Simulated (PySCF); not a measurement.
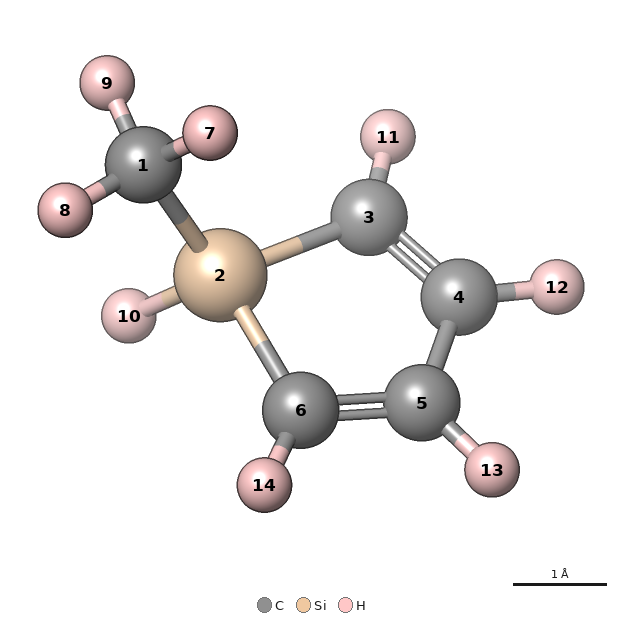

Orthographic view. Distant atoms are faded towards the background colour. The computed structure is the end point of a PBE0-D3(BJ)/def2-SVP optimisation. No frequency run is at hand to confirm it as a minimum.

Write a MOL file (V2000) with the atoms in numerical order, bonds sorted by atom number with the orders drawn, and coordinates in the frame of the picture: x right, y up, z towards the viewer, origin at the mean position.

```
C5H8Si
                    3D

 14 14  0  0  0  0  0  0  0  0999 V2000
   -1.6300    1.2200    0.8500 C   0  0  0  0  0  0  0  0  0  0  0  0
   -0.8000    0.0300   -0.3400 Si  0  0  0  0  0  4  0  0  0  0  0  0
    0.8000    0.6500   -1.1000 C   0  0  0  0  0  0  0  0  0  0  0  0
    1.7700   -0.2100   -0.7200 C   0  0  0  0  0  0  0  0  0  0  0  0
    1.3700   -1.3500    0.1300 C   0  0  0  0  0  0  0  0  0  0  0  0
    0.0600   -1.4300    0.4700 C   0  0  0  0  0  0  0  0  0  0  0  0
   -0.9100    1.5600    1.6100 H   0  0  0  0  0  0  0  0  0  0  0  0
   -2.4700    0.7300    1.3600 H   0  0  0  0  0  0  0  0  0  0  0  0
   -2.0200    2.1000    0.3200 H   0  0  0  0  0  0  0  0  0  0  0  0
   -1.7900   -0.4100   -1.3800 H   0  0  0  0  0  0  0  0  0  0  0  0
    1.0000    1.5200   -1.7300 H   0  0  0  0  0  0  0  0  0  0  0  0
    2.8200   -0.1000   -1.0200 H   0  0  0  0  0  0  0  0  0  0  0  0
    2.1300   -2.0700    0.4600 H   0  0  0  0  0  0  0  0  0  0  0  0
   -0.3300   -2.2300    1.0900 H   0  0  0  0  0  0  0  0  0  0  0  0
  1  2  1  0
  1  7  1  0
  1  8  1  0
  1  9  1  0
  2  3  1  0
  2  6  1  0
  2 10  1  0
  3  4  2  0
  3 11  1  0
  4  5  1  0
  4 12  1  0
  5  6  2  0
  5 13  1  0
  6 14  1  0
M  END
```

The PBE0-D3(BJ)/def2-SVP geometry optimisation behind this (14 atoms in its input) took 50 s of wall time on one thread of Arm Neoverse V1, with a peak memory of 0.5 GiB. The host was shared with other jobs, which can slow a run.
